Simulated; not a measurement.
A series of calculations on BH$_{2}$OF

**1. Relaxation**

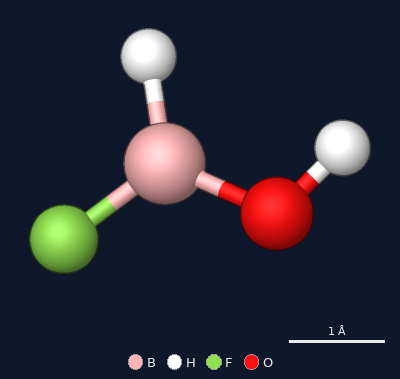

Starting structure of BH$_{2}$OF. The picture is a ball-and-stick view, seen at a tilt.

The run was meant to prepare an end point of a later path (reaction) calculation, from a guessed geometry; whether the relaxed structure still is that end point isn't judged here.

Level of theory: RKS revPBE/6-31G*.

Input file:
```yaml
crystal:
  periodic: [false, false, false]
  atoms:
    - { symbol: B, position_ang: [0.215521, -0.093571, 0.131303] }
    - { symbol: H, position_ang: [0.141857, -0.136588, 1.319714] }
    - { symbol: F, position_ang: [1.414886, 0.180872, -0.367151] }
    - { symbol: O, position_ang: [-0.819474, -0.304194, -0.73818] }
    - { symbol: H, position_ang: [-1.637889, -0.49322, -0.238386] }
basis:
  gaussian: { orbitals: "6-31G*" }
hamiltonian:
  xc: revpbe
relax:
  f_tol: 0.03
  max_steps: 50
```

Launched with:
```bash
dft run input.yaml --threads 1 --pin off --max-ram 2048MiB --backend cpu --events-out ev --progress --plain --runs-dir out
```

**Where does the relaxation end?**

H2 moves most after the best rigid fit: 0.035 Å. By element the largest moves are H 0.035 Å, F 0.033 Å, O 0.012 Å, B 0.011 Å. Some distances before and after: B1–H2 1.191 → 1.208 Å, B1–F3 1.327 → 1.341 Å. Bond angles that change, for instance: H2–B1–F3 116.0° → 119.2°, H2–B1–O4 125.6° → 123.5°. Over 2 accepted moves (3 points after the start) the energy falls by 0.42 kcal/mol. Largest force component: 0.54 eV/Å at the start, 0.028 eV/Å at the end. The line search rejected the trial step at point 2 of the run, counted from 0.

History of the run:

```json
{"step": "0", "E − E(0), kcal/mol": "0.00", "largest force component, eV/Å": "0.5353", "note": ""}
{"step": "1", "E − E(0), kcal/mol": "-0.36", "largest force component, eV/Å": "0.1845", "note": ""}
{"step": "2", "E − E(0), kcal/mol": "-0.29", "largest force component, eV/Å": "0.3593", "note": "rejected"}
{"step": "3", "E − E(0), kcal/mol": "-0.42", "largest force component, eV/Å": "0.0285", "note": ""}
```

Final geometry:

```xyz
5

B     0.2254   -0.0920    0.1359
H     0.1129   -0.1428    1.3380
F     1.4246    0.1833   -0.3982
O    -0.8129   -0.3014   -0.7288
H    -1.6351   -0.4938   -0.2396
```

**2. Relaxation**

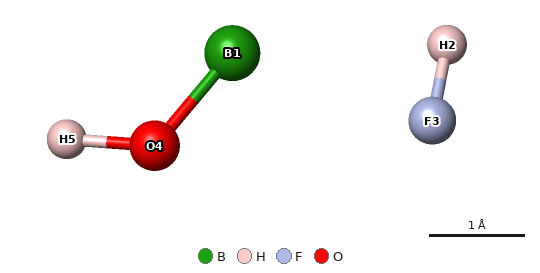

This is the input geometry for a relaxation of BH$_{2}$OF. A ball-and-stick model, seen at a tilt.

The run was meant to prepare an end point of a later path (reaction) calculation, from a guessed geometry; whether the relaxed structure still is that end point isn't judged here.

These are results of an electronic-structure code, RKS revPBE/6-31G*, not measurements.

Input
```yaml
crystal:
  periodic: [false, false, false]
  atoms:
    - { symbol: B, position_ang: [-0.78487, 0.089282, 0.373087] }
    - { symbol: H, position_ang: [1.454652, 0.275786, 1.157821] }
    - { symbol: F, position_ang: [1.733754, -0.147146, 0.367935] }
    - { symbol: O, position_ang: [-1.070203, -0.490936, -0.784924] }
    - { symbol: H, position_ang: [-2.018434, -0.573687, -1.006619] }
basis:
  gaussian: { orbitals: "6-31G*" }
hamiltonian:
  xc: revpbe
relax:
  f_tol: 0.03
  max_steps: 50
```

Command:
```bash
dft run input.yaml --threads 1 --pin off --max-ram 2048MiB --backend cpu --events-out ev --progress --plain --runs-dir out
```

Where does the relaxation end?

Answer. After 7 accepted moves (8 points after the start) the energy has fallen by 0.182 eV. Largest force component: 0.47 eV/Å at the start, 0.028 eV/Å at the end. The line search rejected the trial step at point 4 of the run, counted from 0. The atom that moves furthest after the best rigid fit is F3 (0.49 Å). By element the largest moves are F 0.49 Å, H 0.42 Å, B 0.27 Å, O 0.12 Å. Near-neighbour distances that change, for instance: H2–F3 0.938 → 0.976 Å, B1–O4 1.326 → 1.313 Å. Bond angles that change, for instance: B1–O4–H5 116.3° → 123.0°. The run took 8.1 s on 1 thread of Arm Neoverse V2, on a shared host, peak memory 0.12 GiB.

Final geometry:

```xyz
5

B    -0.5676   -0.0174    0.2445
H     1.1465    0.1769    0.8940
F     2.0807   -0.0101    0.6815
O    -1.1859   -0.5105   -0.8034
H    -2.1588   -0.4856   -0.9093
```

The end point in the same view:

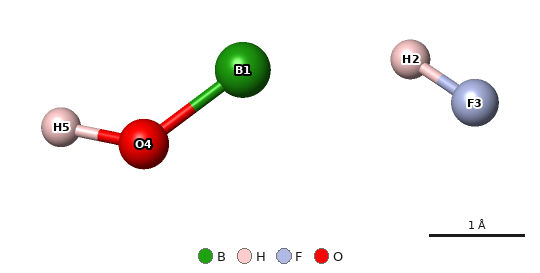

Limits of the set-up: the start holds two separate molecules, 2.4 Å apart at their closest, whose relative position is a soft coordinate and is computed without a dispersion correction.

**3. Path**

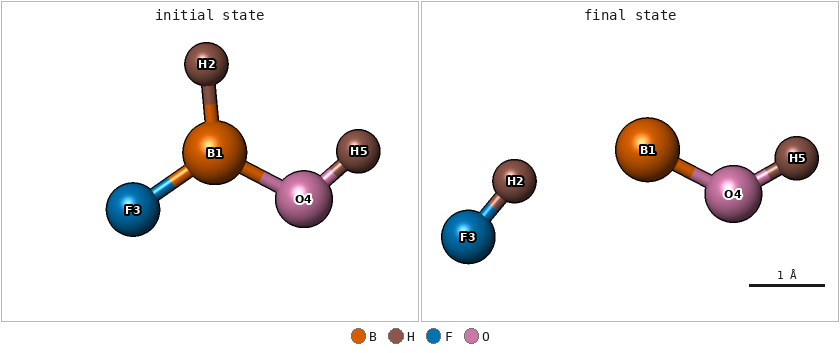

The two relaxed end points of a path for BH$_{2}$OF. Style: ball-and-stick. Shown face on.

Computed with an electronic-structure code, RKS revPBE/6-31G*.

Run with 9 movable images; climbing image; force threshold 0.05 eV/Å; iteration limit 60.

Start:
```xyz
5

B     0.2254   -0.0920    0.1359
H     0.1130   -0.1431    1.3380
F     1.4245    0.1835   -0.3983
O    -0.8129   -0.3012   -0.7288
H    -1.6351   -0.4938   -0.2395
```

End:
```xyz
5

B    -0.5125   -0.2584    0.3521
H     1.2477    0.1193    0.7481
F     2.1090    0.3179    0.3337
O    -1.2879   -0.4069   -0.6969
H    -2.2413   -0.6185   -0.6296
```

### What barrier does the band find between them, and by what path?

The highest point, image 6, lies 4.40 eV above the start and 0.19 eV above the end; the end is at +4.21 eV relative to the start. Breaking: B1–F3 (1.34 → 2.00 at the top → 2.68 Å), B1–H2 (1.21 → 1.39 at the top → 1.84 Å). Forming: H2–F3 (2.20 → 1.14 at the top → 0.98 Å). The band is converged. At the top, the vibrational analysis gives one imaginary mode (724i cm⁻¹), as a transition state must have.

Energies of the converged images:

```
image  path (Å)  E (eV)
    0      0.00   0.000
    1      0.25   0.110
    2      0.50   0.508
    3      0.75   1.452
    4      1.00   2.933
    5      1.25   4.076
    6      1.49   4.404
    7      1.74   4.313
    8      1.99   4.242
    9      2.23   4.216
   10      2.47   4.211
```

The geometry at the top of the path:

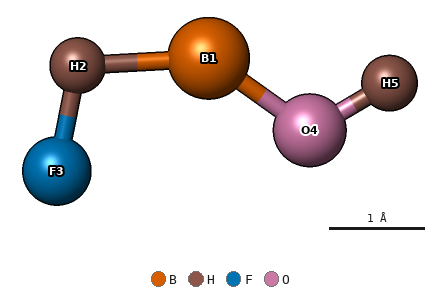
